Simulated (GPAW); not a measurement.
## Run report: SnS, atomisation calculation

SnS, SMILES [S][Sn], computed with r2SCAN/plane waves, scalar-relativistic datasets (GPAW 26.7.0).

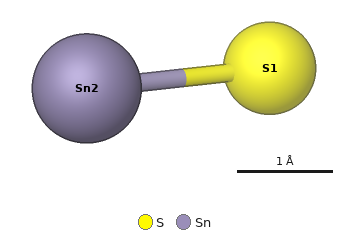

*The structure (ball-and-stick view, seen at a tilt; atoms are numbered from 1 in the order of the input). Sticks mark near contacts.*

Bond lengths as drawn: S–Sn 2.21 Å.

Summary

| quantity | value |
| --- | --- |
| outcome | converged |
| energy relative to the program's reference atoms | −25.5082 eV |
| atomisation energy | 5.139 eV |
| HOMO | −6.62 eV |
| LUMO | −3.11 eV |
| dipole moment | 3.23 D |
| hardware | 1 thread of Intel Xeon (Granite Rapids), 12 GiB of memory available, shared host |
| wall time | 59 s |
| peak memory | 0.9 GiB |

Input file (run.py)
```python
import numpy as np
from ase import Atoms
from ase.units import Bohr
from gpaw import GPAW, PW

# Atomic positions
positions_bohr = np.array(
              [[  0.000000,   0.000000,   0.000000],
               [  0.000000,   0.000000,   4.174454]])
atoms = Atoms(["S", "Sn"], positions=positions_bohr * Bohr)
atoms.center(vacuum=4.5)

# DFT calculator
dft = GPAW(mode=PW(500),
           mixer={"name": "pulay", "beta": 0.1, "nmaxold": 5, "weight": 1.0},
           maxiter=100,
           xc="MGGA_X_R2SCAN+MGGA_C_R2SCAN",
           symmetry="off",
           txt="-")
atoms.calc = dft

e = atoms.get_potential_energy()
e_mol = {"r2SCAN": e}

# Atoms
e_atom = {}
for symbol in sorted(set(atoms.symbols)):
    atom = Atoms(symbol, cell=atoms.cell, pbc=atoms.pbc)
    atom.center()
    atom.calc = GPAW(mode=PW(500),
                     xc="MGGA_X_R2SCAN+MGGA_C_R2SCAN",
                     mixer={"name": "pulay", "beta": 0.1, "nmaxold": 5, "weight": 1.0},
                     maxiter=150,
                     symmetry="off",
                     hund=True,
                     txt=f'{symbol}_atom.txt')
    e = atom.get_potential_energy()
    e_atom[symbol] = {"r2SCAN": e}

atomisation = {xc: sum(e_atom[x][xc] for x in atoms.symbols) - e_mol[xc] for xc in e_mol}
for xc, de in atomisation.items():
    print(f'{xc:32} {de:9.3f} eV')
```

Command:
```bash
python3 run.py
```

Log
```
__  _  _
 | _ |_)|_||  |
 |__||  | ||/\| - 26.7.0

units:  Angstrom and eV
cores:  1
OpenMP: False

Versions:
  Python: 3.12.14
  ASE:    3.29.0
  Numpy:  2.5.5
  Scipy:  1.18.1
  Libxc:  7.0.0

        _gpaw.cpython-312-x86_64-linux-gnu.so

Input parameters:
  mode=PW(ecut=500.0),
  maxiter=100,
  mixer=Pulay(name='pulay', nmaxold=5, beta=0.1, weight=1.0, sigma=0.015, g_ss=None),
  symmetry=Symmetry(point_group=False, time_reversal=False),
  xc=XC(name='MGGA_X_R2SCAN+MGGA_C_R2SCAN')

Diagonalizing LCAO Hamiltonian
Converting LCAO to pw mode
       .---------------------.
      /|                     |
     / |                     |
    /  |                     |
   /   |                     |
  /    |                     |
 *     |                     |
 |     |                     |
 |     |                     |
 |     |       Sn            |
 |     |                     |
 |     |       S             |
 |     |                     |
 |     |                     |
 |     .---------------------.
 |    /                     /
 |   /                     /
 |  /                     /
 | /                     /
 |/                     /
 *---------------------*

Atoms  # Å, Bohr magnetons
|   | symbol |        x |        y |        z |    initial magnetic moments |
|---|--------|----------|----------|----------|-----------------------------|
| 0 |      S | 4.500000 | 4.500000 | 4.500000 | ( 0.0000,  0.0000,  0.0000) |
| 1 |     Sn | 4.500000 | 4.500000 | 6.709026 | ( 0.0000,  0.0000,  0.0000) |

Unit cell  # Å
| periodic |        x |        y |         z |   lengths |    angles |
|----------|----------|----------|-----------|-----------|-----------|
|       no | 9.000000 | 0.000000 |  0.000000 |  9.000000 | 90.000000 |
|       no | 0.000000 | 9.000000 |  0.000000 |  9.000000 | 90.000000 |
|       no | 0.000000 | 0.000000 | 11.209026 | 11.209026 | 90.000000 |

Number of symmetries: 1
Symmetry operations  # r_c * U_cc + t_c -> r_c
|   | kind |            matrix            |
|---|------|------------------------------|
| 0 |  E   |  1, 0, 0,  0, 1, 0,  0, 0, 1 |

BZ-sampling:
  Number of BZ points: 1
  Number of IBZ points: 1

  Monkhorst-Pack size: [1, 1, 1]
  Monkhorst-Pack shift: [0, 0, 0]

K-points  # in reciprocal-cell coordinates
|   |                                coordinates |     weight |
|---|--------------------------------------------|------------|
| 0 | (  0.00000000,   0.00000000,   0.00000000) | 1.00000000 |

Plane wave coefficients: 11503
Cutoff: 500.0 eV

Spin-components: 1 (collinear spins)
Bands:           13
Projectors:      11
Spin-degeneracy: 2
Datatype:        float64

  Storage: CPU
  Wave functions: 2_392_624 bytes (2_392_624 per core)
  Projectors: 4_049_056 bytes (4_049_056 per core)

Parallelization:
  kpt:    1
  domain: 1
  band:   1

Density:
  Valence electrons: 20.0
  Components: 1
  Grid points: [48 48 60]
  Charge: 0.0  # |e|

Potential:
  Grid points: [48 48 60]

species:
  S:
    name:    Sulfur
    Z:       16.0
    valence: 6
    core:    10
    charge:  0.0  # [|e|]
    file:    S.PBE.gz
    compensation charges:
      type: gauss
      rc: 0.24  # [Å]
      lmax: 2
    cutoffs:
      filter: 1.77  # [Å]
      core: 1.66  # [Å]
    projectors
    | kind |    occ | energy [eV] | rcut [Å] |
    |------|--------|-------------|----------|
    |   3s |  2.000 |     -17.254 |    0.974 |
    |   3p |  4.000 |      -7.008 |    0.979 |
    |    s |        |       9.957 |    0.974 |
    |    p |        |      20.203 |    0.979 |
    |    d |        |       0.000 |    0.900 |

    Using partial waves for S as LCAO basis

  Sn:
    name:    Tin
    Z:       50.0
    valence: 14
    core:    36
    charge:  0.0  # [|e|]
    file:    Sn.PBE.gz
    compensation charges:
      type: gauss
      rc: 0.38  # [Å]
      lmax: 2
    cutoffs:
      filter: 2.23  # [Å]
      core: 2.35  # [Å]
    projectors
    | kind |    occ | energy [eV] | rcut [Å] |
    |------|--------|-------------|----------|
    |   5s |  2.000 |     -10.538 |    1.201 |
    |   5p |  2.000 |      -3.696 |    1.270 |
    |   4d | 10.000 |     -25.845 |    1.185 |
    |    s |        |      16.674 |    1.201 |
    |    p |        |      23.515 |    1.270 |
    |    d |        |       1.367 |    1.185 |

    Using partial waves for Sn as LCAO basis

Reference energy: -178868.313205  # eV

eigensolver:
  PPCG
  Converge bands: occupied
  niter=2

density mixing:
  Pulay-Mixer
  Linear mixing parameters: 0.1
  Old densities: 5
  No metric

occupation numbers:
  # Zero width

poisson solver:
  ecut: 4000.0  # eV

xc functional:
  name: MGGA_X_R2SCAN+MGGA_C_R2SCAN with 2 nearest neighbor stencil

Initialization done in: 2.089 s

convergence criteria:
- Maximum [total energy] change in last 3 cyles: 0.0005 eV / valence electron
- Maximum integral of absolute [dens]ity change: 0.0001 electrons / valence electron
- Maximum integral of absolute [eigenst]ate change: 4e-08 eV^2 / valence electron
maximum number of iterations: 100

SCF iterations
|iter     |     time |      energy | eigst |  dens |
|---------|----------|-------------|-------|-------|
|iter:   1| 00:00:02 |  -29.424469 | +0.12 |       |
|iter:   2| 00:00:03 |  -25.955399 | -1.02 | -1.00 |
|iter:   3| 00:00:04 |  -25.534874 | -1.61 | -1.12 |
|iter:   4| 00:00:05 |  -25.515920 | -2.61 | -1.40 |
|iter:   5| 00:00:06 |  -25.509680 | -1.59 | -1.44 |
|iter:   6| 00:00:06 |  -25.506848c| -3.13 | -1.99 |
|iter:   7| 00:00:07 |  -25.507750c| -2.52 | -2.05 |
|iter:   8| 00:00:08 |  -25.507645c| -3.73 | -2.54 |
|iter:   9| 00:00:09 |  -25.508026c| -4.43 | -2.76 |
|iter:  10| 00:00:10 |  -25.508120c| -5.17 | -2.95 |
|iter:  11| 00:00:11 |  -25.508199c| -5.37 | -3.24 |
|iter:  12| 00:00:11 |  -25.508206c| -6.14 | -3.61 |
|iter:  13| 00:00:12 |  -25.508207c| -7.02 | -3.73 |
|iter:  14| 00:00:13 |  -25.508211c| -6.50 | -3.78 |
|iter:  15| 00:00:14 |  -25.508211c| -7.02 | -3.96 |
|iter:  16| 00:00:15 |  -25.508213c| -6.69 | -4.14c|
|iter:  17| 00:00:16 |  -25.508213c| -7.86c| -4.60c|

Converged in 17 steps
SCF loop duration: 13.944 s (0.820 s/step)
Energy contributions relative to reference atoms: (reference = -178868.313205)

Energy contributions:
  Kinetic:          10.954214
  Coulomb:         -11.767545
  Zero:             -0.184739
  External:          0.000000
  Xc:              -24.510143
  Entropy:           0.000000
  Spinorbit:         0.000000
  ----------------------------
  Free energy:     -25.508213
  Extrapolated:    -25.508213

dipole moment: (0.000006, 0.000006, 0.672844)  # |e|*Ang

Fermi level: -4.311
Eigenvalues  # (at kpt = [0.000, 0.000, 0.000])
| band index |      eig [eV] | occ [0-2] |
|------------|---------------|-----------|
|          0 |       -26.516 |     2.000 |
|        ... |               |           |
|          2 |       -26.381 |     2.000 |
|          3 |       -26.279 |     2.000 |
|          4 |       -26.279 |     2.000 |
|          5 |       -16.788 |     2.000 |
|          6 |       -10.503 |     2.000 |
|          7 |        -6.129 |     2.000 |
|          8 |        -6.068 |     2.000 |
|          9 |        -6.068 |     2.000 |
|         10 |        -2.554 |     0.000 |
|         11 |        -2.554 |     0.000 |
|         12 |         0.319 |     0.000 |

Gap: 3.514 eV
Transition (v -> c):
  (s=0, k=0, n=9, [0.00, 0.00, 0.00]) -> (s=0, k=0, n=10, [0.00, 0.00, 0.00])
No difference between direct/indirect transitions
vacuum-level: 0.556  # V
r2SCAN                               5.139 eV
```

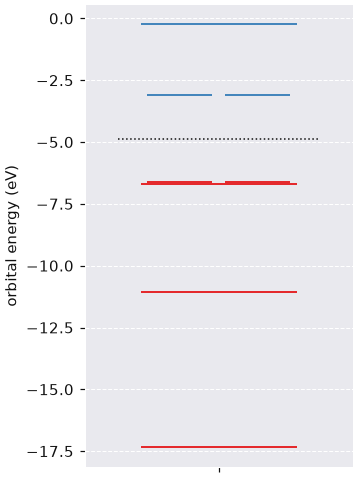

*Orbital energies near the frontier; the dotted line parts filled from empty levels, and levels within 0.02 eV of each other stand side by side.*

Highest filled −6.62 eV, lowest empty −3.11 eV, 3.51 eV apart.
